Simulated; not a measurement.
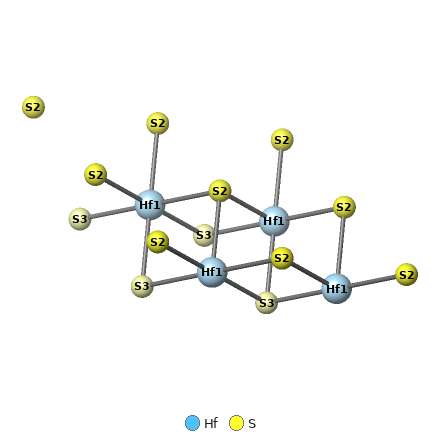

The system is H on a two-dimensional sheet of HfS₂ of the 1T type (3 atoms of substrate and one adsorbate in a 1 × 1 cell); the picture shows it without the atoms that are moved over the map. 
- H is moved over the surface cell; relaxed at each place: the height of the adsorbate's atoms; substrate rigid; the origin of the map has the adsorbate above S2.
- Places are given modulo a cell vector. The map is drawn in real space over the plane of the surface.
- The scan uses a 6 × 6 grid; 10 points were computed and 26 follow by symmetry.
- Energies are in eV, from the lowest grid point.
- At some places the adsorbate sinks to or below the level of the top layer. The magnetic moment jumps between some neighbouring points. With one adsorbate in each 1 × 1 cell, its nearest image is 3.6 Å away, so neighbouring adsorbates interact.
- Theory: DFT PBE+D3(BJ), scalar-relativistic, plane waves, PAW. Settings: cutoff 420 eV, k-mesh 9×9×1, gaussian smearing 0.05 eV, spin-polarised.

Range: position of H4 along the first surface vector from 0.000 to 0.833; position of H4 along the second surface vector from 0.000 to 0.833.

### Predict the map.

The lowest grid point is at the top site over a surface S atom, (0/6, 0/6) of the cell vectors. The highest grid point, a place at or below the level of the top layer, (2/6, 4/6) of the cell vectors, lies 0.536 eV above the lowest. At the lowest point the adsorbate has 1 S at 1.38 Å as nearest neighbours, at the highest 3 S at 2.17 Å. Its relaxed height above the top atom is 1.38 Å at the lowest and −0.60 Å at the highest point.

| second ↓, first → | 0/6 | 1/6 | 2/6 | 3/6 | 4/6 | 5/6 |
| --- | --- | --- | --- | --- | --- | --- |
| 5/6 | 0.135 | 0.488 | 0.316 | 0.316 | 0.488 | 0.135 |
| 4/6 | 0.425 | 0.316 | 0.536 | 0.316 | 0.425 | 0.274 |
| 3/6 | 0.070 | 0.316 | 0.316 | 0.070 | 0.210 | 0.210 |
| 2/6 | 0.425 | 0.488 | 0.425 | 0.210 | 0.448 | 0.210 |
| 1/6 | 0.135 | 0.135 | 0.274 | 0.210 | 0.210 | 0.274 |
| 0/6 | 0.000 | 0.135 | 0.425 | 0.070 | 0.425 | 0.135 |

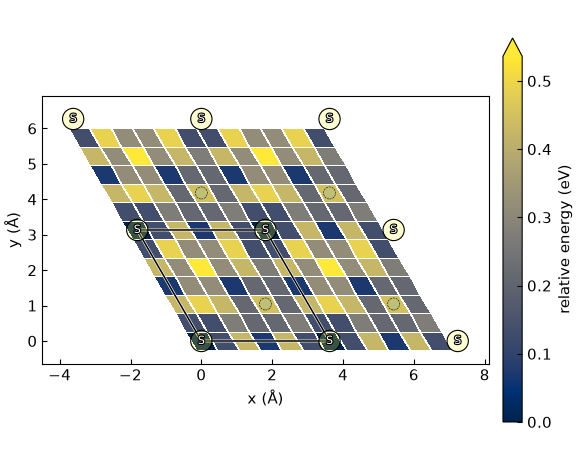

Drawn: one coloured cell a grid point, labelled circles for the atoms of the top layer and small ones for the second layer, the outline of one cell of the 2 × 2 shown, one colour for all values above the top of the scale.

Time for the 10 points that were run: 24 min on 1 thread of Intel(R) Xeon(R) Platinum 8259CL CPU @ 2.50GHz (Skylake/Cascade Lake) (shared host).

PAW datasets: the set soft_1.
